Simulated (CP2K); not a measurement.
# Sulfur tetrafluoride: bond lengths and angles

Sulfur tetrafluoride (SF₄), its geometry optimised with PBE in CP2K.

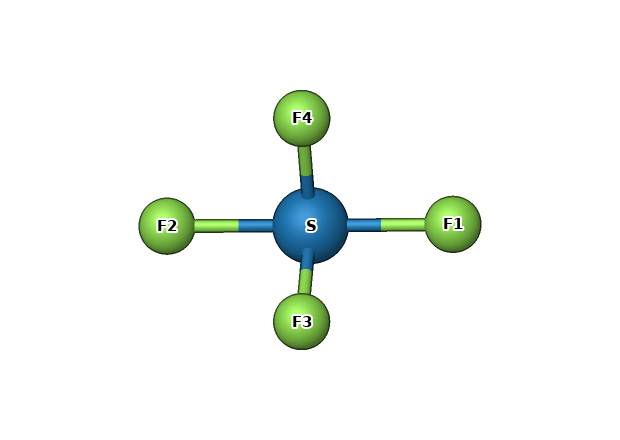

The atoms don't lie in one plane. Among the bonds the shortest is an S–F bond with 1.579 Å, the longest an F–S bond with 1.692 Å.

```
bond  length (Å)
F1–S       1.692
S–F2       1.692
S–F3       1.579
S–F4       1.579
```

| angle | degrees |
| --- | --- |
| F1–S–F2 | 175.2 |
| F1–S–F3 | 88.4 |
| F1–S–F4 | 88.4 |
| F2–S–F3 | 88.4 |
| F2–S–F4 | 88.5 |
| F3–S–F4 | 98.6 |

The run (CP2K, relaxation, PBE, F4S, 5 atoms, basis TZV2P-MOLOPT) took 3.5 min on 2 threads of Arm Neoverse V1, shared host.
